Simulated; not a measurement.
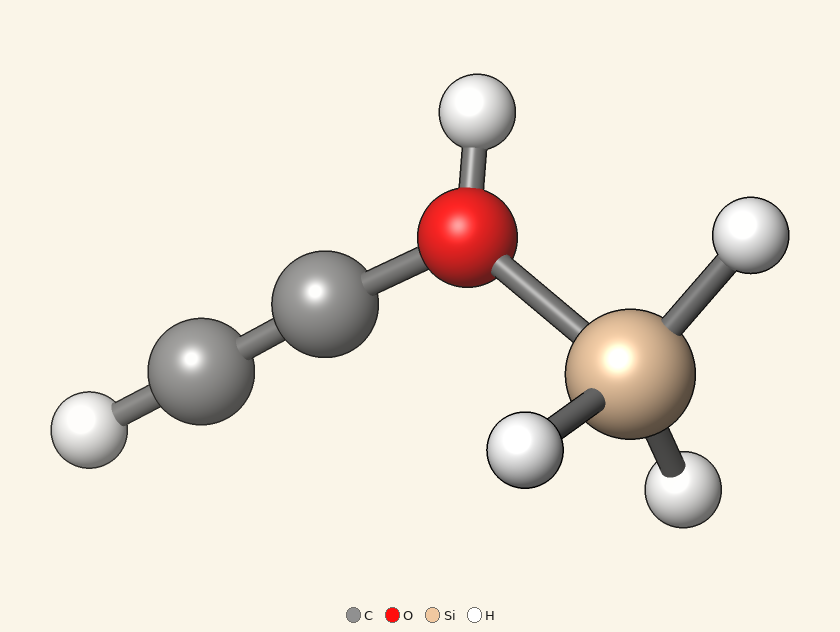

Charge +1, singlet. The geometry was computed by an optimisation with PBE0-D4/def2-TZVP. No frequency run is at hand to confirm it as a minimum. Method: RKS PBE0-D4/def2-TZVPP.

**What is the LUMO energy (Kohn–Sham orbital)?**

−6.59 eV.

**Estimate the dispersion correction.**

−10.6 kJ/mol.

**What is the HOMO energy (Kohn–Sham orbital)?**

−13.28 eV.

Timing: the PBE0-D4/def2-TZVPP run behind this (9 atoms in its input) took 2.9 s of wall time on 2 threads of Arm Neoverse V1. The host was shared, and the program was a development build.
